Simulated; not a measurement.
# CH7BN2O: the cost of one run

All numbers below are computed with an electronic-structure code (RKS PBE/def2-SVP).

### Step 1. The starting structure

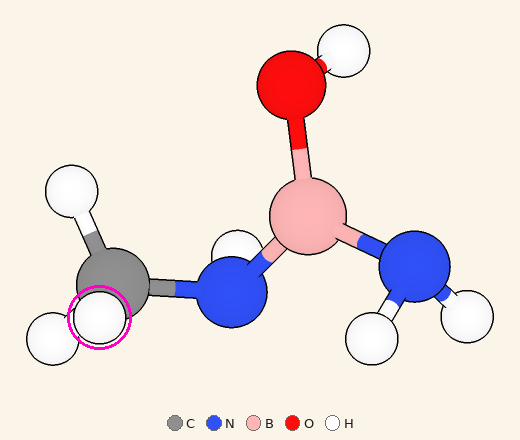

Start, viewed from a chosen angle; carbon grey, nitrogen blue, boron pink, oxygen red, hydrogen white. Ringed: H7.

Coordinates:

```xyz
12

C    -1.3808    0.5553   -0.6131
N    -0.5408   -0.5476   -0.4485
B     0.7068   -0.1108    0.2633
N     1.1672   -0.7149    1.6196
O     1.6354    0.8660   -0.3458
H    -0.9520    1.4067   -1.2482
H    -1.6992    1.0238    0.3650
H    -2.3147    0.2822   -1.1481
H    -0.2514   -0.8695   -1.3529
H     1.1398   -1.7590    1.5102
H     0.2829   -0.5335    2.2879
H     2.2838    0.3460   -0.8554
```

### Step 2. Relaxing end A

File input.yaml:

```yaml
crystal:
  periodic: [false, false, false]
  atoms:
    - { symbol: C, position_ang: [-1.3808, 0.5553, -0.6131] }
    - { symbol: "N", position_ang: [-0.5408, -0.5476, -0.4485] }
    - { symbol: B, position_ang: [0.7068, -0.1108, 0.2633] }
    - { symbol: "N", position_ang: [1.1672, -0.7149, 1.6196] }
    - { symbol: O, position_ang: [1.6354, 0.866, -0.3458] }
    - { symbol: H, position_ang: [-0.952, 1.4067, -1.2482] }
    - { symbol: H, position_ang: [-1.6992, 1.0238, 0.365] }
    - { symbol: H, position_ang: [-2.3147, 0.2822, -1.1481] }
    - { symbol: H, position_ang: [-0.2514, -0.8695, -1.3529] }
    - { symbol: H, position_ang: [1.1398, -1.759, 1.5102] }
    - { symbol: H, position_ang: [0.2829, -0.5335, 2.2879] }
    - { symbol: H, position_ang: [2.2838, 0.346, -0.8554] }
basis:
  gaussian: { orbitals: def2-SVP }
hamiltonian:
  xc: pbe
relax:
  f_tol: 0.02
  max_steps: 50
```

Launch:

```console
$ dft run input.yaml --threads 2 --pin off --max-ram 3072MiB --backend cpu --events-out ev --progress --plain --runs-dir out
```

What time and memory should one allow on 2 threads of Arm Neoverse V2, shared host?

About 47 s, with a peak of 0.15 GiB.
